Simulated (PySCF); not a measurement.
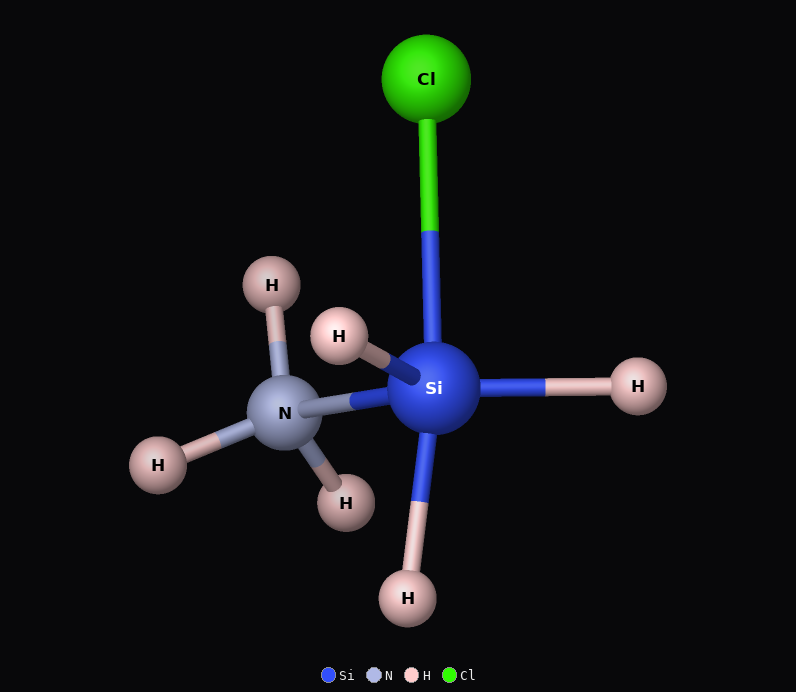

Computed geometry: PBE0-D4/def2-TZVP optimisation. No frequency run is at hand to confirm it as a minimum. Properties computed with RKS r2SCAN-D4/def2-TZVPP, density fitting (PySCF 2.14.0).

Q: What is the dispersion correction?

A: −3.8 kJ/mol.

A run of the r2SCAN-D4/def2-TZVPP calculation behind this (9 atoms in its input) took 26 s of wall time on 4 threads of Arm Neoverse V1. The host was shared with other jobs.
